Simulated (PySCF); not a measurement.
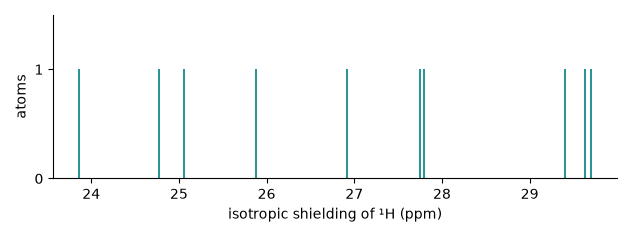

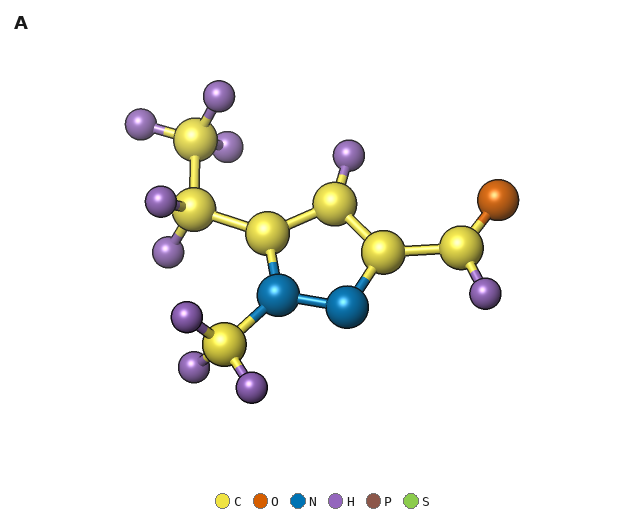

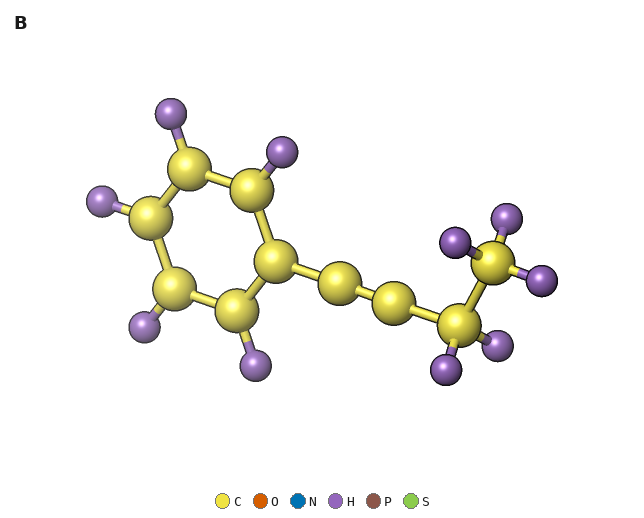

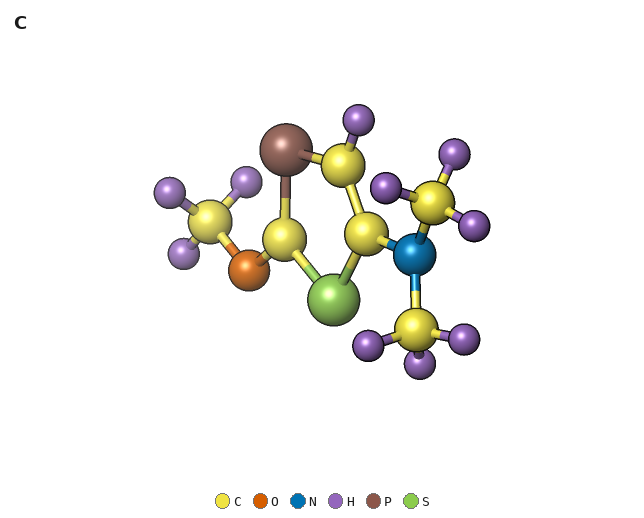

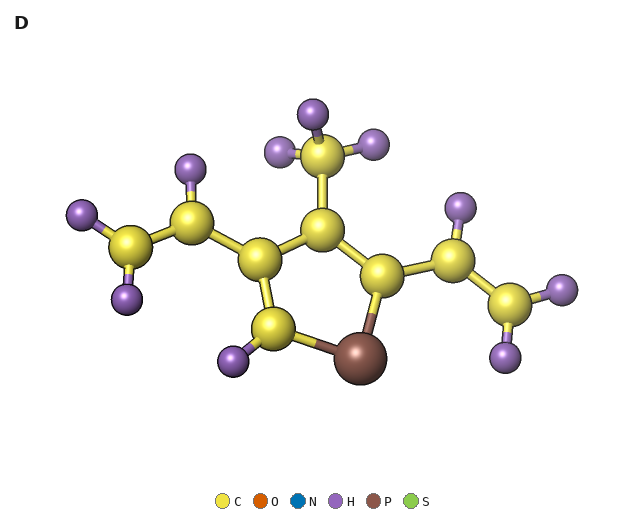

The sticks are computed shieldings of one of the molecules, for one fixed geometry (GFN2-xTB) with near-equal lines merged to their mean. Low shielding means a high chemical shift. Method: GIAO PBE0/pcSseg-1 NMR shielding, non-relativistic, gas phase (PySCF 2.14.0).

Which molecule gives this pattern?

D, `C=Cc1c[p-]c(C=C)c1C`. Its 10 H atoms give lines at 23.86, 24.77, 25.06, 25.88, 26.92, 27.74, 27.79, 29.40, 29.63, 29.70 ppm.

The geometry is semi-empirical. Around P such bond lengths and angles can be off by a tenth of an ångström or more and by several degrees, and values that hang on the shape move with them.

Time and hardware: 4 timed runs behind this (PBE0/pcSseg-1 NMR shielding; inputs of 20 atoms) needed 42 to 73 s of wall time each, on one thread of Arm Neoverse N1 or Arm Neoverse V2. The hosts were shared with other jobs, which can slow a run.
